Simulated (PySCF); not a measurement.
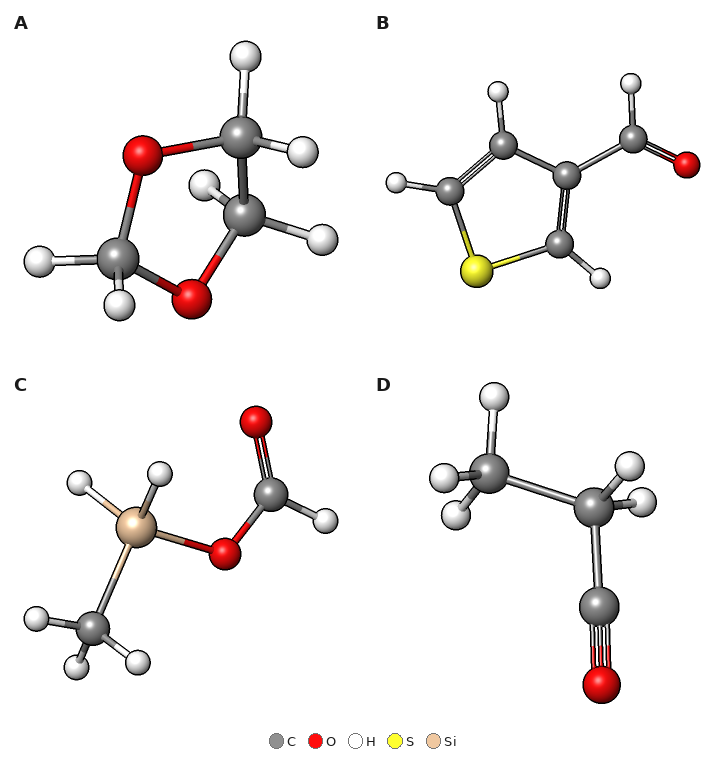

The picture comes from a calculation with PySCF.

Question: Match each picture to its SMILES.
(1) C1COCO1
(2) C[SiH2]OC=O
(3) CCC#[O+]
(4) O=Cc1ccsc1

Answer: A is (1), B is (4), C is (2), D is (3).

Cost: 4 timed runs behind this (inputs of 9 to 11 atoms) needed 6.9 to 27 s of wall time each, on one thread (processor not recorded).
